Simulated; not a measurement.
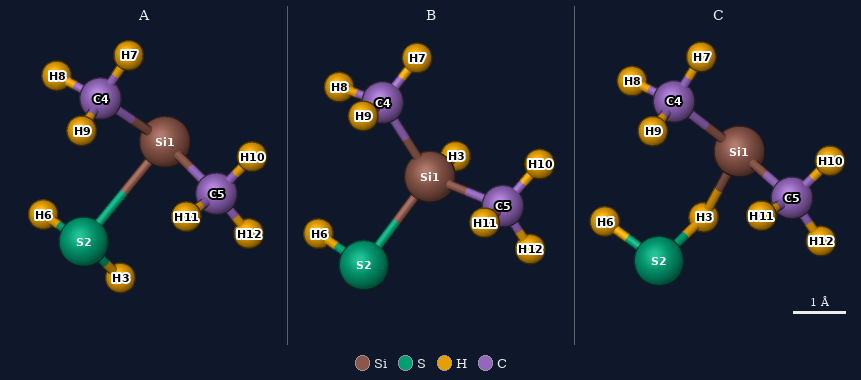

Three geometries of C₂H₈SSi: a saddle point and the two minima that it joins, in shuffled order. The picture is a ball-and-stick view, seen at a tilt. Sticks join atoms that are closer than about 1.2 times the sum of their covalent radii (a little more with hydrogen).

Stationary points at PBE0-D4/def2-TZVP, single-point energies with CCSD(T)/CBS, CCSD(T), wB97X-V, B2PLYP (def2-TZVPP where no basis is named). The energies are electronic, without zero-point or thermal terms, and both ends are the minima reached downhill from the saddle, with any fragments still in contact. CCSD(T)/CBS stands for a frozen-core estimate: MP2 correlation extrapolated from def2-TZVPP and def2-QZVPP, CCSD(T) minus MP2 from the smaller set.

### Identify the saddle point and describe the reaction.

Frame C is the saddle point. From B over the saddle to A, a bond forms: S2–H3 (2.99 → 1.45 → 1.34 Å). A bond breaks: Si1–H3 (1.49 → 1.88 → 3.01 Å). Bonds that stay but change much: Si1–S2 (2.15 → 2.66 → 2.51 Å). The saddle has one imaginary mode, 242i cm⁻¹. With CCSD(T)/CBS the barrier is 3.02 eV from B and 0.33 eV from A, and A lies 2.70 eV above B.

| level | barrier from B (eV) | barrier from A (eV) | A less B (eV) |
| --- | --- | --- | --- |
| CCSD(T)/CBS | 3.02 | 0.33 | 2.70 |
| CCSD(T) | 2.99 | 0.34 | 2.65 |
| wB97X-V | 3.13 | 0.37 | 2.76 |
| B2PLYP | 2.97 | 0.28 | 2.69 |

Against CCSD(T)/CBS, CCSD(T) comes closest on the barrier from B (−0.03 eV) and wB97X-V misses most (+0.11 eV). At 1 of the 3 structures the mean-field solution behind CCSD(T) isn't stable (a lower one of broken symmetry exists), so those energies are less reliable.

Time and hardware: 12 of the runs behind this (inputs of 12 atoms) took 2.2 to 60 s of wall time each (median 19 s), on 4 threads of AMD EPYC 9R45. Among them: wB97X-V/def2-TZVPP (3 runs), 2.8 to 2.9 s each; CCSD(T)/def2-TZVPP (3 runs), 35 to 38 s each; PBE0-D4/def2-TZVP vibrational analysis (3 runs), 57 to 60 s each. Launch command: `dft run in.yaml --threads 4 --pin off --events-out ev --progress --plain --max-ram 9574MiB`. Each time covers all that its run computed. The hosts were shared with other jobs. The program was a development build.
